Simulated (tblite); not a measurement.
C$_{6}$H$_{14}$Si: geometry relaxation

- system: C$_{6}$H$_{14}$Si
- method: GFN2-xTB geometry optimisation, gas phase (tblite 0.8.0)

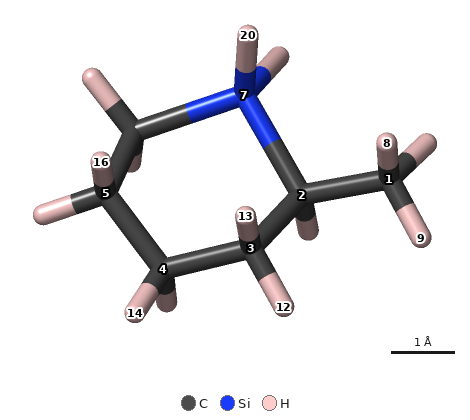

*The input geometry (stick view, seen at a tilt; atoms are numbered from 1 in the order of the input).*

Bond lengths as drawn: C–C 1.54 to 1.55 Å, C–H 1.09 to 1.10 Å, C–Si 1.89 to 1.92 Å and H–Si 1.48 to 1.50 Å.

Summary

| quantity | value |
| --- | --- |
| outcome | converged |
| total energy | −591.0029 eV |
| hardware | 1 CPU thread, shared host |
| peak memory | 0.18 GiB |

Input file
```
{"job": {"xc": "GFN2-xTB", "basis": "xTB", "kind": "relax"}, "charge": 0, "multiplicity": 1}
C      2.552200    -0.326000     0.037500
C      1.095700    -0.113000    -0.442800
C      0.216000    -1.288800     0.048500
C     -1.256500    -1.175000    -0.427500
C     -2.012600     0.008800     0.192300
C     -1.468100     1.370900    -0.263200
Si     0.374100     1.584600     0.087600
H      2.619900    -0.322900     1.136400
H      2.941700    -1.281300    -0.326100
H      3.196300     0.469200    -0.331000
H      1.097200    -0.119200    -1.532400
H      0.617400    -2.229800    -0.336200
H      0.225500    -1.357000     1.150900
H     -1.771000    -2.103600    -0.127700
H     -1.299400    -1.125600    -1.512000
H     -1.990700    -0.062600     1.292200
H     -3.064900    -0.050900    -0.106600
H     -1.624600     1.479900    -1.339000
H     -2.023800     2.176000     0.239400
H      0.601700     1.789900     1.551200
H      0.965000     2.693400    -0.697100
```

The first line tells a small driver script what to run in tblite; the rest is the geometry in Å.

Launched with:
```bash
OMP_NUM_THREADS=1 python <driver script> task.json out
```

Output
```
step      E/eV     max force
  0    -590.92337    0.805
  1    -590.95681    0.379
  2    -590.97159    0.248
  3    -590.98036    0.191
  4    -590.98480    0.150
  5    -590.98794    0.151
  6    -590.99080    0.167
  7    -590.99312    0.111
  8    -590.99435    0.071
  9    -590.99506    0.074
 10    -590.99576    0.075
 11    -590.99668    0.114
 12    -590.99768    0.108
 13    -590.99856    0.061
 14    -590.99926    0.073
 15    -590.99990    0.074
 16    -591.00050    0.054
 17    -591.00098    0.054
 18    -591.00133    0.047
 19    -591.00164    0.037
 20    -591.00196    0.042
 21    -591.00225    0.031
 22    -591.00244    0.024
 23    -591.00255    0.023
 24    -591.00262    0.023
 25    -591.00269    0.020
 26    -591.00275    0.018
 27    -591.00279    0.016
 28    -591.00282    0.011
 29    -591.00284    0.009
 30    -591.00286    0.012
 31    -591.00288    0.012
 32    -591.00289    0.007
 33    -591.00290    0.005
 34    -591.00290    0.005
 35    -591.00291    0.005
 36    -591.00291    0.003
 37    -591.00291    0.003
 38    -591.00292    0.004
 39    -591.00292    0.005
 40    -591.00292    0.004
 41    -591.00292    0.004
 42    -591.00293    0.004
 43    -591.00293    0.006
 44    -591.00293    0.007
 45    -591.00294    0.005
 46    -591.00294    0.003
```

Trajectory as extended XYZ (Å, eV, eV/Å), 12 frames, from step=0 to step=46
```
21
Properties=species:S:1:pos:R:3:forces:R:3 step=0 energy=-590.92337
C     2.5522   -0.3260    0.0375   -0.3530   0.0220   0.0770
C     1.0957   -0.1130   -0.4428    0.3150  -0.2130   0.7090
C     0.2160   -1.2888    0.0485   -0.4670   0.4640  -0.1680
C    -1.2565   -1.1750   -0.4275    0.2470  -0.1900   0.7180
C    -2.0126    0.0088    0.1923    0.0690   0.1140  -0.0590
C    -1.4681    1.3709   -0.2632   -0.1940   0.1100   0.1850
Si    0.3741    1.5846    0.0876    0.4300  -0.2770   0.4480
H     2.6199   -0.3229    1.1364   -0.1440  -0.0240  -0.4290
H     2.9417   -1.2813   -0.3261   -0.0680   0.1290   0.0670
H     3.1963    0.4692   -0.3310   -0.0350  -0.0060  -0.0290
H     1.0972   -0.1192   -1.5324    0.0490  -0.1910  -0.1610
H     0.6174   -2.2298   -0.3362    0.0720   0.0260  -0.0060
H     0.2255   -1.3570    1.1509    0.0570   0.1680  -0.3970
H    -1.7710   -2.1036   -0.1277    0.0980   0.2250  -0.0840
H    -1.2994   -1.1256   -1.5120    0.0780   0.1420  -0.1330
H    -1.9907   -0.0626    1.2922    0.1380   0.0220  -0.3350
H    -3.0649   -0.0509   -0.1066    0.0250  -0.0820   0.0230
H    -1.6246    1.4799   -1.3390   -0.1680  -0.0030   0.0780
H    -2.0238    2.1760    0.2394   -0.0100  -0.2490  -0.2420
H     0.6017    1.7899    1.5512   -0.0400  -0.0010  -0.4150
H     0.9650    2.6934   -0.6971   -0.0990  -0.1850   0.1520
21
Properties=species:S:1:pos:R:3:forces:R:3 step=4 energy=-590.98480
C     2.5418   -0.3260    0.0353    0.0140  -0.0170   0.0010
C     1.1023   -0.1206   -0.4266   -0.0280   0.0080  -0.0930
C     0.2059   -1.2739    0.0412    0.0420  -0.0050   0.0300
C    -1.2504   -1.1701   -0.4125    0.0070   0.0260  -0.0570
C    -2.0092    0.0142    0.1864    0.0100  -0.0030   0.0110
C    -1.4640    1.3710   -0.2585   -0.0260  -0.0010  -0.0330
Si    0.3901    1.5623    0.1051   -0.1290  -0.0260  -0.0710
H     2.6078   -0.3250    1.1193   -0.0510  -0.0060   0.0840
H     2.9362   -1.2748   -0.3221    0.0060  -0.0750  -0.0340
H     3.1877    0.4671   -0.3335   -0.0370   0.0370  -0.0450
H     1.1025   -0.1353   -1.5227    0.0260  -0.0700  -0.0440
H     0.6176   -2.2166   -0.3351    0.0050   0.0060  -0.0400
H     0.2295   -1.3409    1.1299    0.0140   0.0880   0.1060
H    -1.7659   -2.0931   -0.1277    0.0170   0.0350   0.0270
H    -1.2903   -1.1131   -1.5026    0.0470   0.0860  -0.0480
H    -1.9779   -0.0590    1.2750    0.0710   0.0290   0.0540
H    -3.0618   -0.0594   -0.1057    0.0090  -0.0280  -0.0120
H    -1.6373    1.4798   -1.3305   -0.0090   0.0040  -0.0200
H    -2.0325    2.1649    0.2265   -0.0300  -0.0150  -0.0040
H     0.6023    1.7925    1.5336    0.0460   0.0240   0.1160
H     0.9567    2.6732   -0.6807   -0.0050  -0.0970   0.0720
21
Properties=species:S:1:pos:R:3:forces:R:3 step=8 energy=-590.99435
C     2.5402   -0.3293    0.0348   -0.0230   0.0010  -0.0080
C     1.1021   -0.1235   -0.4346    0.0090  -0.0110  -0.0060
C     0.2087   -1.2704    0.0446    0.0000   0.0000  -0.0010
C    -1.2452   -1.1632   -0.4158    0.0210   0.0030   0.0140
C    -2.0071    0.0147    0.1872   -0.0030  -0.0050   0.0120
C    -1.4710    1.3704   -0.2628   -0.0390   0.0180  -0.0070
Si    0.3779    1.5503    0.1095    0.0240   0.0090   0.0500
H     2.5948   -0.3269    1.1226   -0.0010  -0.0010  -0.0440
H     2.9340   -1.2812   -0.3244   -0.0060   0.0310   0.0230
H     3.1773    0.4697   -0.3401    0.0000  -0.0300   0.0250
H     1.1088   -0.1534   -1.5300   -0.0040  -0.0050  -0.0360
H     0.6181   -2.2113   -0.3383   -0.0020  -0.0300   0.0640
H     0.2337   -1.3200    1.1371    0.0080   0.0070  -0.0190
H    -1.7611   -2.0837   -0.1257    0.0060  -0.0030  -0.0590
H    -1.2783   -1.0937   -1.5066    0.0240   0.0170   0.0080
H    -1.9612   -0.0525    1.2770    0.0060   0.0060   0.0030
H    -3.0587   -0.0677   -0.1053   -0.0080  -0.0210   0.0480
H    -1.6437    1.4803   -1.3340   -0.0040  -0.0060  -0.0400
H    -2.0423    2.1606    0.2225   -0.0330   0.0310   0.0120
H     0.6090    1.7949    1.5411   -0.0120  -0.0440  -0.0200
H     0.9551    2.6527   -0.6650    0.0380   0.0330  -0.0200
21
Properties=species:S:1:pos:R:3:forces:R:3 step=12 energy=-590.99768
C     2.5353   -0.3299    0.0321    0.0250   0.0080  -0.0060
C     1.1010   -0.1252   -0.4422   -0.0230   0.0140  -0.0080
C     0.2109   -1.2698    0.0460   -0.0050  -0.0030   0.0050
C    -1.2403   -1.1592   -0.4163   -0.0280   0.0070  -0.0230
C    -2.0063    0.0154    0.1902    0.0090   0.0160  -0.0010
C    -1.4798    1.3752   -0.2659    0.0500  -0.0100   0.0140
Si    0.3752    1.5492    0.1126   -0.0220   0.0060  -0.1060
H     2.5888   -0.3276    1.1177   -0.0210   0.0060   0.0400
H     2.9327   -1.2799   -0.3214    0.0040  -0.0380  -0.0210
H     3.1755    0.4660   -0.3376    0.0340   0.0350  -0.0170
H     1.1094   -0.1604   -1.5394   -0.0180   0.0160   0.0390
H     0.6179   -2.2178   -0.3227    0.0010   0.0000   0.0250
H     0.2373   -1.3098    1.1380   -0.0040   0.0160   0.0190
H    -1.7581   -2.0821   -0.1407   -0.0090  -0.0170  -0.0260
H    -1.2671   -1.0811   -1.5065    0.0140   0.0220  -0.0050
H    -1.9531   -0.0484    1.2800    0.0140   0.0020   0.0010
H    -3.0601   -0.0769   -0.0919    0.0010  -0.0040   0.0260
H    -1.6470    1.4791   -1.3414   -0.0140   0.0030   0.0680
H    -2.0538    2.1652    0.2216    0.0100  -0.0250  -0.0520
H     0.6088    1.7838    1.5439   -0.0150  -0.0390   0.0010
H     0.9637    2.6512   -0.6620   -0.0010  -0.0160   0.0250
21
Properties=species:S:1:pos:R:3:forces:R:3 step=16 energy=-591.00050
C     2.5351   -0.3291    0.0293    0.0000  -0.0030   0.0090
C     1.0994   -0.1262   -0.4474    0.0310  -0.0140   0.0230
C     0.2107   -1.2685    0.0495   -0.0010   0.0120   0.0200
C    -1.2387   -1.1552   -0.4196    0.0200  -0.0120   0.0010
C    -2.0040    0.0164    0.1941    0.0010  -0.0320   0.0160
C    -1.4820    1.3760   -0.2662   -0.0250  -0.0240  -0.0110
Si    0.3717    1.5477    0.1031    0.0240  -0.0160   0.0430
H     2.5787   -0.3267    1.1172    0.0090   0.0080  -0.0210
H     2.9311   -1.2829   -0.3219   -0.0060   0.0290   0.0010
H     3.1792    0.4674   -0.3377   -0.0120  -0.0200   0.0050
H     1.1060   -0.1644   -1.5429   -0.0070  -0.0030  -0.0060
H     0.6178   -2.2229   -0.3030   -0.0010   0.0240  -0.0110
H     0.2386   -1.2957    1.1420   -0.0350   0.0160   0.0180
H    -1.7577   -2.0827   -0.1611   -0.0120   0.0100  -0.0100
H    -1.2538   -1.0635   -1.5087   -0.0090   0.0170  -0.0140
H    -1.9411   -0.0443    1.2831    0.0250  -0.0160   0.0170
H    -3.0606   -0.0846   -0.0738    0.0040   0.0340  -0.0050
H    -1.6537    1.4781   -1.3385   -0.0100  -0.0160  -0.0400
H    -2.0623    2.1656    0.2115    0.0240   0.0070   0.0230
H     0.6038    1.7636    1.5407   -0.0230  -0.0260  -0.0420
H     0.9728    2.6492   -0.6557    0.0030   0.0270  -0.0130
21
Properties=species:S:1:pos:R:3:forces:R:3 step=20 energy=-591.00196
C     2.5355   -0.3289    0.0289   -0.0050   0.0010  -0.0040
C     1.1012   -0.1276   -0.4474   -0.0280   0.0110  -0.0120
C     0.2103   -1.2662    0.0546   -0.0130   0.0000  -0.0100
C    -1.2366   -1.1543   -0.4224   -0.0210   0.0170  -0.0030
C    -2.0022    0.0132    0.1984    0.0060   0.0310  -0.0100
C    -1.4840    1.3725   -0.2689    0.0260   0.0140  -0.0100
Si    0.3722    1.5454    0.0987   -0.0190   0.0180  -0.0330
H     2.5765   -0.3246    1.1157    0.0220  -0.0020   0.0160
H     2.9306   -1.2811   -0.3227    0.0160  -0.0170   0.0010
H     3.1803    0.4660   -0.3376    0.0000   0.0120  -0.0080
H     1.1028   -0.1669   -1.5433    0.0110  -0.0210   0.0060
H     0.6181   -2.2209   -0.2944    0.0090   0.0010   0.0110
H     0.2311   -1.2858    1.1479   -0.0190   0.0010  -0.0100
H    -1.7596   -2.0822   -0.1742    0.0100  -0.0020  -0.0050
H    -1.2488   -1.0515   -1.5113    0.0020   0.0020   0.0130
H    -1.9299   -0.0467    1.2877    0.0080  -0.0150  -0.0160
H    -3.0603   -0.0820   -0.0647    0.0030  -0.0040   0.0110
H    -1.6593    1.4729   -1.3420   -0.0070  -0.0260   0.0090
H    -2.0601    2.1653    0.2102    0.0230  -0.0160   0.0080
H     0.5965    1.7478    1.5348   -0.0050   0.0030   0.0380
H     0.9767    2.6523   -0.6539   -0.0180  -0.0100   0.0080
21
Properties=species:S:1:pos:R:3:forces:R:3 step=25 energy=-591.00269
C     2.5355   -0.3289    0.0287    0.0010   0.0000  -0.0010
C     1.1002   -0.1277   -0.4481    0.0110  -0.0060   0.0000
C     0.2076   -1.2642    0.0556    0.0100   0.0000  -0.0010
C    -1.2377   -1.1518   -0.4249    0.0090  -0.0060  -0.0100
C    -2.0004    0.0147    0.1993   -0.0020  -0.0130   0.0020
C    -1.4824    1.3718   -0.2713   -0.0040  -0.0030   0.0040
Si    0.3715    1.5461    0.0960    0.0140  -0.0130   0.0060
H     2.5797   -0.3239    1.1161    0.0070   0.0010  -0.0080
H     2.9323   -1.2818   -0.3222   -0.0010   0.0080   0.0050
H     3.1793    0.4669   -0.3395   -0.0080  -0.0060  -0.0020
H     1.1036   -0.1731   -1.5437    0.0070  -0.0030   0.0060
H     0.6191   -2.2194   -0.2876   -0.0080  -0.0040   0.0050
H     0.2232   -1.2800    1.1489   -0.0060   0.0010  -0.0010
H    -1.7594   -2.0816   -0.1815   -0.0040   0.0020  -0.0020
H    -1.2463   -1.0444   -1.5126   -0.0060  -0.0020  -0.0110
H    -1.9219   -0.0497    1.2873    0.0040   0.0050   0.0070
H    -3.0598   -0.0805   -0.0576   -0.0080   0.0020   0.0040
H    -1.6641    1.4658   -1.3434    0.0020   0.0060  -0.0030
H    -2.0548    2.1640    0.2110   -0.0050   0.0140  -0.0010
H     0.5908    1.7405    1.5361   -0.0050   0.0080   0.0020
H     0.9752    2.6541   -0.6526   -0.0060   0.0080  -0.0010
21
Properties=species:S:1:pos:R:3:forces:R:3 step=29 energy=-591.00284
C     2.5362   -0.3290    0.0287    0.0020  -0.0010   0.0010
C     1.1013   -0.1287   -0.4480   -0.0040  -0.0020   0.0030
C     0.2075   -1.2642    0.0554   -0.0070  -0.0050   0.0010
C    -1.2374   -1.1517   -0.4271   -0.0050   0.0040   0.0040
C    -2.0002    0.0139    0.1996    0.0010   0.0070   0.0010
C    -1.4823    1.3714   -0.2710   -0.0010   0.0030  -0.0010
Si    0.3725    1.5450    0.0963   -0.0090   0.0020  -0.0010
H     2.5821   -0.3234    1.1156    0.0020   0.0050   0.0030
H     2.9331   -1.2816   -0.3215    0.0060  -0.0040  -0.0030
H     3.1780    0.4671   -0.3411    0.0050   0.0000  -0.0040
H     1.1055   -0.1755   -1.5433    0.0040   0.0030  -0.0010
H     0.6183   -2.2205   -0.2848    0.0000  -0.0060  -0.0010
H     0.2201   -1.2785    1.1487   -0.0020   0.0020   0.0020
H    -1.7598   -2.0812   -0.1838    0.0000   0.0000  -0.0070
H    -1.2467   -1.0434   -1.5151   -0.0010  -0.0020   0.0040
H    -1.9194   -0.0496    1.2877    0.0030  -0.0040  -0.0010
H    -3.0606   -0.0803   -0.0547    0.0040  -0.0020   0.0010
H    -1.6648    1.4652   -1.3431    0.0070   0.0060   0.0010
H    -2.0538    2.1655    0.2104    0.0000  -0.0050  -0.0010
H     0.5883    1.7407    1.5372    0.0000   0.0040  -0.0060
H     0.9730    2.6557   -0.6522   -0.0060  -0.0040   0.0050
21
Properties=species:S:1:pos:R:3:forces:R:3 step=33 energy=-591.00290
C     2.5369   -0.3293    0.0287    0.0010   0.0000   0.0000
C     1.1014   -0.1297   -0.4475    0.0020   0.0010   0.0000
C     0.2069   -1.2649    0.0555    0.0010   0.0020   0.0000
C    -1.2378   -1.1514   -0.4275    0.0000  -0.0030  -0.0010
C    -2.0001    0.0143    0.1998    0.0000  -0.0030  -0.0020
C    -1.4825    1.3716   -0.2710   -0.0010  -0.0010  -0.0010
Si    0.3719    1.5443    0.0963    0.0010  -0.0010   0.0010
H     2.5837   -0.3223    1.1157    0.0020   0.0020   0.0000
H     2.9345   -1.2818   -0.3214    0.0000   0.0000   0.0020
H     3.1783    0.4669   -0.3425    0.0010  -0.0020  -0.0020
H     1.1069   -0.1758   -1.5429   -0.0030   0.0010   0.0000
H     0.6174   -2.2219   -0.2838   -0.0030   0.0020   0.0020
H     0.2185   -1.2777    1.1489    0.0000  -0.0040   0.0000
H    -1.7602   -2.0811   -0.1858   -0.0040  -0.0010   0.0010
H    -1.2471   -1.0432   -1.5154    0.0020   0.0050   0.0000
H    -1.9179   -0.0501    1.2878    0.0010   0.0010  -0.0020
H    -3.0605   -0.0806   -0.0533    0.0000   0.0000   0.0010
H    -1.6637    1.4663   -1.3431    0.0000   0.0000  -0.0020
H    -2.0538    2.1657    0.2102   -0.0020  -0.0010   0.0020
H     0.5873    1.7420    1.5367    0.0010   0.0010   0.0010
H     0.9710    2.6559   -0.6511    0.0000   0.0000  -0.0010
21
Properties=species:S:1:pos:R:3:forces:R:3 step=37 energy=-591.00291
C     2.5372   -0.3293    0.0287   -0.0010   0.0000   0.0000
C     1.1016   -0.1297   -0.4474   -0.0020  -0.0010   0.0020
C     0.2068   -1.2649    0.0557   -0.0010  -0.0020   0.0010
C    -1.2379   -1.1516   -0.4277    0.0000   0.0030   0.0000
C    -2.0000    0.0140    0.1996   -0.0010   0.0010   0.0010
C    -1.4826    1.3715   -0.2712    0.0010  -0.0010   0.0000
Si    0.3718    1.5441    0.0965    0.0000   0.0010   0.0000
H     2.5845   -0.3217    1.1157    0.0010   0.0020  -0.0010
H     2.9349   -1.2820   -0.3209   -0.0010  -0.0010   0.0020
H     3.1786    0.4665   -0.3431    0.0010   0.0000  -0.0020
H     1.1067   -0.1757   -1.5428   -0.0010   0.0000   0.0010
H     0.6168   -2.2220   -0.2834    0.0020  -0.0020  -0.0020
H     0.2183   -1.2782    1.1490    0.0000   0.0000   0.0010
H    -1.7609   -2.0813   -0.1863    0.0020   0.0020  -0.0020
H    -1.2467   -1.0422   -1.5155    0.0010  -0.0010  -0.0010
H    -1.9174   -0.0502    1.2875    0.0000   0.0000   0.0010
H    -3.0606   -0.0806   -0.0529   -0.0010   0.0000  -0.0010
H    -1.6634    1.4665   -1.3434   -0.0010   0.0000   0.0020
H    -2.0542    2.1653    0.2105    0.0000  -0.0020  -0.0010
H     0.5873    1.7425    1.5367    0.0010   0.0010   0.0010
H     0.9705    2.6559   -0.6511    0.0000   0.0000  -0.0010
21
Properties=species:S:1:pos:R:3:forces:R:3 step=41 energy=-591.00292
C     2.5374   -0.3293    0.0286    0.0000  -0.0010   0.0010
C     1.1015   -0.1299   -0.4468    0.0010   0.0010   0.0010
C     0.2066   -1.2653    0.0560    0.0010   0.0010   0.0000
C    -1.2379   -1.1513   -0.4279    0.0010  -0.0010   0.0000
C    -2.0002    0.0140    0.1995    0.0020  -0.0010   0.0000
C    -1.4826    1.3714   -0.2711   -0.0010   0.0010   0.0010
Si    0.3719    1.5443    0.0968   -0.0010   0.0000   0.0010
H     2.5854   -0.3207    1.1155    0.0000   0.0020   0.0010
H     2.9348   -1.2824   -0.3200   -0.0020  -0.0010   0.0000
H     3.1789    0.4660   -0.3442   -0.0020  -0.0010  -0.0020
H     1.1061   -0.1757   -1.5423    0.0000  -0.0010   0.0010
H     0.6166   -2.2224   -0.2836    0.0000   0.0010   0.0000
H     0.2181   -1.2789    1.1493   -0.0010  -0.0010  -0.0010
H    -1.7612   -2.0808   -0.1872    0.0010  -0.0020  -0.0020
H    -1.2461   -1.0416   -1.5157    0.0010   0.0000   0.0010
H    -1.9170   -0.0501    1.2874   -0.0020  -0.0010   0.0000
H    -3.0609   -0.0807   -0.0529    0.0030   0.0000   0.0000
H    -1.6636    1.4667   -1.3433    0.0000  -0.0010   0.0000
H    -2.0546    2.1646    0.2105    0.0000   0.0040   0.0010
H     0.5876    1.7432    1.5370    0.0000   0.0000  -0.0020
H     0.9702    2.6558   -0.6515    0.0000  -0.0010   0.0000
21
Properties=species:S:1:pos:R:3:forces:R:3 step=46 energy=-591.00294
C     2.5375   -0.3293    0.0288   -0.0010   0.0010   0.0000
C     1.1013   -0.1300   -0.4457   -0.0010   0.0000  -0.0010
C     0.2067   -1.2656    0.0564   -0.0010   0.0000   0.0000
C    -1.2374   -1.1510   -0.4284   -0.0020   0.0000   0.0000
C    -1.9999    0.0139    0.1997   -0.0020   0.0000   0.0000
C    -1.4829    1.3716   -0.2707    0.0010   0.0000   0.0010
Si    0.3716    1.5444    0.0972    0.0000   0.0000  -0.0010
H     2.5867   -0.3181    1.1157    0.0000   0.0010  -0.0010
H     2.9337   -1.2835   -0.3184   -0.0010   0.0000   0.0020
H     3.1788    0.4647   -0.3469    0.0010  -0.0010  -0.0010
H     1.1053   -0.1759   -1.5411    0.0020   0.0010  -0.0020
H     0.6167   -2.2224   -0.2839    0.0010   0.0000   0.0010
H     0.2175   -1.2802    1.1497    0.0000   0.0000   0.0010
H    -1.7612   -2.0808   -0.1896    0.0010  -0.0010   0.0020
H    -1.2446   -1.0403   -1.5161    0.0000   0.0020   0.0000
H    -1.9172   -0.0504    1.2875    0.0010  -0.0020   0.0010
H    -3.0604   -0.0809   -0.0528   -0.0020  -0.0010  -0.0020
H    -1.6639    1.4664   -1.3430    0.0010   0.0010   0.0010
H    -2.0551    2.1649    0.2110    0.0020   0.0000  -0.0010
H     0.5881    1.7443    1.5371   -0.0010   0.0000   0.0000
H     0.9699    2.6551   -0.6524    0.0000   0.0000   0.0000
```

Cost: the GFN2-xTB geometry optimisation behind this (21 atoms in its input) needed 0.21 s on one thread of AMD EPYC 9R45. The machine was shared with other jobs.
